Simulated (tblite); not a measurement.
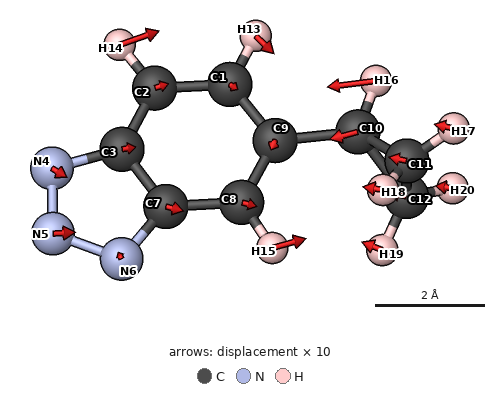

A relaxation of C₉H₈N₃ (charge −1). The starting structure is drawn; red arrows show the displacements, 10 times their true length. The two geometries are superimposed by the best rigid fit.

The picture is a ball-and-stick view, seen at a tilt.

The calculation used GFN2-xTB geometry optimisation, gas phase (tblite). 

**Atoms of which element are displaced furthest, and by how much?**

Hydrogen: up to 0.092 Å, against 0.056 Å for carbon.

**Describe the change and its energy.**

The energy falls by 16.7 kJ/mol in 24 geometry steps. H16 moves most after the best rigid fit: 0.092 Å. By element the largest moves are H 0.092 Å, C 0.056 Å, N 0.044 Å. Among the contacts that change: N5–N6 1.363 → 1.314 Å, C9–C10 1.531 → 1.487 Å, C8–C9 1.411 → 1.381 Å, N4–N5 1.341 → 1.314 Å. Among the angles between lasting bonds that change: C3–C2–H14 118.3° → 121.0°, N6–C7–C8 130.6° → 132.8°, C1–C9–C8 118.1° → 120.2°.
